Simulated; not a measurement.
# Vibrational modes of Rb₃Sb

Rb₃Sb (space group Pm3̄m, No. 221), with a = 7.110 Å. Drawn is one of the zone-centre modes. The arrows give direction and relative size of each atom's displacement. Modes computed with PBEsol by linear response (a plane-wave cutoff of 420 eV and 6 × 6 × 6 k-points), at the computed lattice constants.

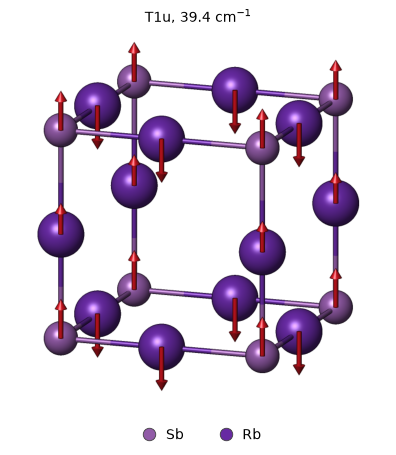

The T1u mode at 39.4 cm⁻¹ is threefold, so the motion can also point elsewhere; in it Rb has 68 % of the kinetic energy.

Away from the zone centre this structure has imaginary frequencies with PBEsol, so it isn't stable at this level.

The structure was drawn up for calculations; no measured crystal of this kind stands behind it.

Run time: 66 s on 4 threads of Arm Neoverse V1, shared host (DFPT phonons, PBEsol, Rb3Sb, 4 atoms, k-mesh 6×6×6, cutoff 420 eV).
